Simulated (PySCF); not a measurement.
## C5H7GeNO: excited-state calculation

The run: excited-state calculation of C5H7GeNO, SMILES [GeH3][O]c1cccnc1. Method and program: TDDFT PBE0/def2-SVPD, vertical, gas phase, core orbitals frozen in the response (PySCF 2.14.0).

The geometry comes from this level: GFN2-xTB.

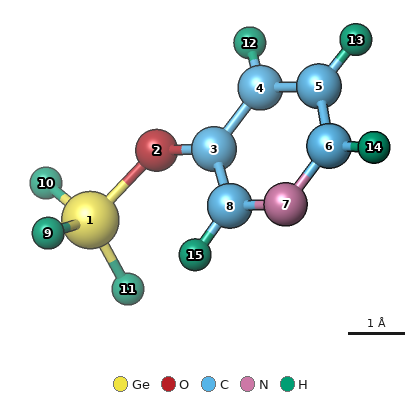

Fig. 1: The structure as given in the input (ball-and-stick view, seen at a tilt; atoms are numbered from 1 in the order of the input). Sticks mark near contacts.

**Summary**

| quantity | value |
| --- | --- |
| outcome | converged |
| total energy | −2400.602556 hartree |
| HOMO | −6.85 eV |
| LUMO | −0.74 eV |
| dipole moment | 2.10 D |
| mean polarisability | 95.78 a.u. |
| lowest singlet excitation | 4.85 eV |
| hardware | 1 CPU thread, shared host |
| wall time | 47 s |
| peak memory | 1 GiB |

**Remarks**

Spin–orbit coupling is left out, which matters for the heavy atoms.

**Input file**
```
{"job": {"kind": "uv", "xc": "PBE0", "basis": "def2-SVPD", "nstates": 6, "ntriplets": 2}, "charge": 0, "multiplicity": 1}
Ge     2.858279    -0.307937    -0.167841
O      1.321359    -0.547138     0.663087
C      0.082494    -0.167626     0.284798
C     -0.998702    -0.492252     1.103302
C     -2.266492    -0.096198     0.719231
C     -2.413585     0.607419    -0.467487
N     -1.394190     0.913406    -1.250590
C     -0.185637     0.537309    -0.886111
H      3.121174     1.160129    -0.334849
H      3.750080    -0.960217     0.828074
H      2.823645    -1.009261    -1.493538
H     -0.824349    -1.043385     2.015518
H     -3.124659    -0.330568     1.329924
H     -3.383538     0.939807    -0.810441
H      0.629709     0.804504    -1.554988
```

The first line tells a small driver script what to run in PySCF; the rest is the geometry in Å.

Launched with:
```bash
OMP_NUM_THREADS=1 python <driver script> task.json out
```

**Log**
```
coarse grid: 60920 points
cycle   1  E = -2400.5114339582  dE =  8.129e-01  |g| = 7.211e-01  |ddm| = 9.032e+00
cycle   2  E = -2400.3762231837  dE =  1.352e-01  |g| = 1.123e+00  |ddm| = 4.338e+00
cycle   3  E = -2400.5974095639  dE = -2.212e-01  |g| = 1.580e-01  |ddm| = 2.563e+00
cycle   4  E = -2400.6019918209  dE = -4.582e-03  |g| = 4.926e-02  |ddm| = 4.375e-01
cycle   5  E = -2400.6023824613  dE = -3.906e-04  |g| = 2.362e-02  |ddm| = 1.850e-01
cycle   6  E = -2400.6025163782  dE = -1.339e-04  |g| = 4.642e-03  |ddm| = 1.038e-01
cycle   7  E = -2400.6025214651  dE = -5.087e-06  |g| = 1.169e-03  |ddm| = 2.880e-02
final grid: 128888 points
cycle   8  E = -2400.6025550496  dE =  5.961e-07  |g| = 1.960e-03  |ddm| = 1.849e-02
cycle   9  E = -2400.6025526906  dE =  2.359e-06  |g| = 3.515e-03  |ddm| = 1.943e-02
cycle  10  E = -2400.6025560864  dE = -3.396e-06  |g| = 3.353e-04  |ddm| = 1.403e-02
cycle  11  E = -2400.6025561117  dE = -2.534e-08  |g| = 2.484e-05  |ddm| = 1.493e-03
cycle  12  E = -2400.6025561118  dE = -1.364e-10  |g| = 9.731e-06  |ddm| = 1.035e-04
```

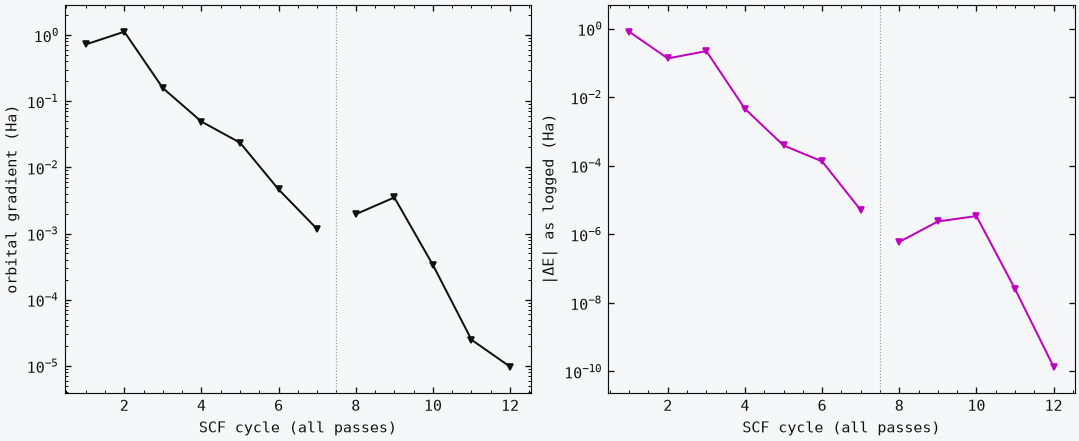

Fig. 2: Convergence of the self-consistent field: orbital gradient and size of the energy change against the SCF cycle. The dotted line marks the change from a coarse to the final integration grid. The first 7 cycles use a coarse grid, the final grid takes over at cycle 8, and the field converges after 12 cycles in all.

```
converged SCF energy = -2400.6025561118

Static polarisability (au): isotropic 95.779, principal 64.229 93.921 129.186

Singlet excitations
state   eV       nm        f      main configurations
  1   4.8466    255.8   0.00342   H-1->L 0.99
  2   5.1555    240.5   0.07041   H->L 0.88, H-2->L+2 0.10
  3   5.4899    225.8   0.00005   H-1->L+2 0.99
  4   5.6492    219.5   0.00003   H->L+1 0.97
  5   6.0236    205.8   0.13866   H->L+2 0.80, H-2->L 0.16
  6   6.2144    199.5   0.00691   H->L+3 0.98

Triplet excitations (Tamm-Dancoff, eV): 4.0233 4.1532
```

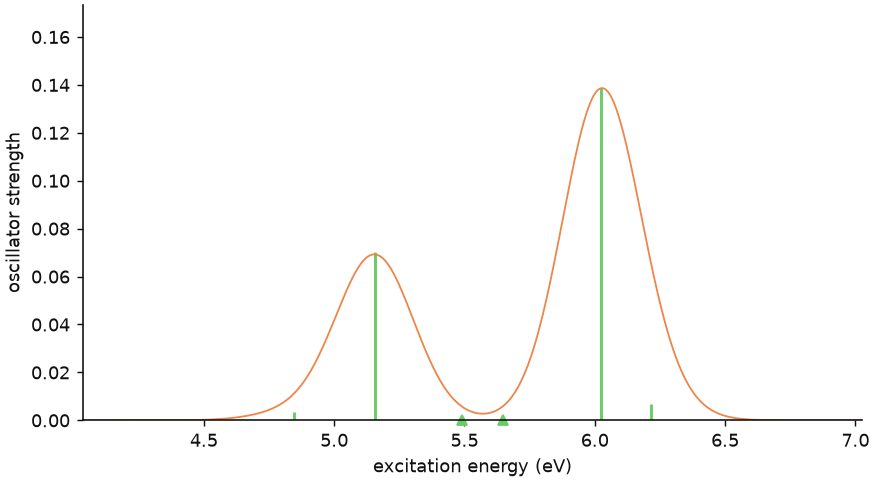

Fig. 3: Computed excitations as sticks (degenerate states added up, dark ones marked on the axis), with a Gaussian envelope of 0.35 eV full width at half maximum, scaled to the tallest. Of the 6 states the lowest lies at 4.85 eV (f = 0.003); the strongest line is at 6.02 eV, or 206 nm (f = 0.139).

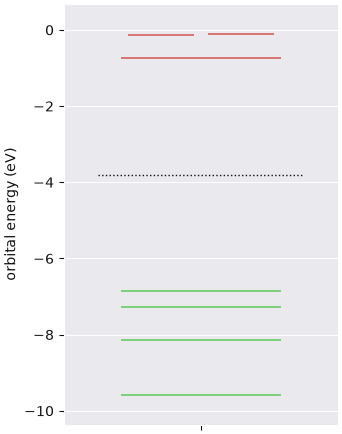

Fig. 4: Orbital energies near the frontier; the dotted line parts filled from empty levels, and levels within 0.02 eV of each other stand side by side. Highest filled −6.85 eV, lowest empty −0.74 eV, 6.11 eV apart.

Hardware used: one thread of Arm Neoverse V2. The machine was shared with other jobs.
